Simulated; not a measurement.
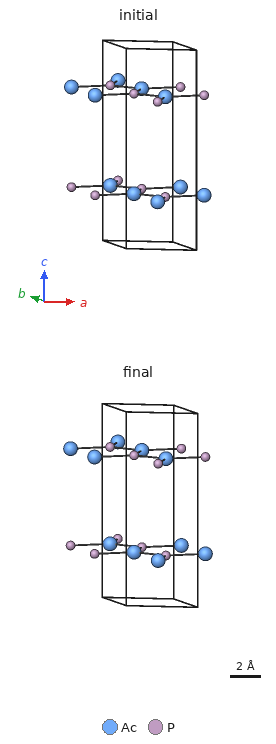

The structure of crystalline AcP (built on the hBN type) before (top) and after (bottom) a relaxation, at one scale.

The picture is a ball-and-stick view of the cell of the calculation, repeated 1 × 2 × 1 with one cell outlined, seen from a free direction.

Case: volume 71.499 Å^3/atom.

The calculation used DFT PBEsol, scalar-relativistic, plane waves, PAW.

Input file:
```yaml
crystal:
  lattice:
    - [4.8897328445, 0.0, 0.0]
    - [-2.4448664222, 4.234632861, 0.0]
    - [0.0, 0.0, 13.8120715899]
  atoms:
    - { symbol: Ac, position: [0.3333333333, 0.6666666667, 0.25] }
    - { symbol: Ac, position: [0.6666666667, 0.3333333333, 0.75] }
    - { symbol: P, position: [0.3333333333, 0.6666666667, 0.75] }
    - { symbol: P, position: [0.6666666667, 0.3333333333, 0.25] }
basis:
  ecutwfc: 600
  ecutrho_ratio: 5
kpoints:
  mp_grid: { grid: [8, 8, 4] }
hamiltonian:
  xc: pbesol
scf:
  occupations: { method: gaussian, width: 0.05 }
output:
  forces: true
  stress: true
  eigenvalues: true
relax:
  f_tol: 0.04
  max_steps: 40
  cell: { stress_tol: 0.4, fix: [volume] }
```

Summarise the run.

No atom moves by more than 0.005 Å relative to the cell. The drawn cell changes at constant volume: a = b 4.890 → 4.970 Å (+1.6 %), c 13.812 → 13.369 Å (−3.2 %). Some distances before and after: Ac1–P4 2.823 → 2.869 Å. The space group stays P6_3/mmc (No. 194). The energy falls by 12.5 meV per atom in 1 accepted move (2 points after the start). All forces vanish by symmetry, so only the cell relaxes. The pressure goes from 0.95 to −0.24 GPa. At 1 point the geometry stayed and the basis and grid were re-selected for the new cell (energy shift of less than 0.05 meV per atom at most each time). The run took about 4 core-minutes on a shared host.
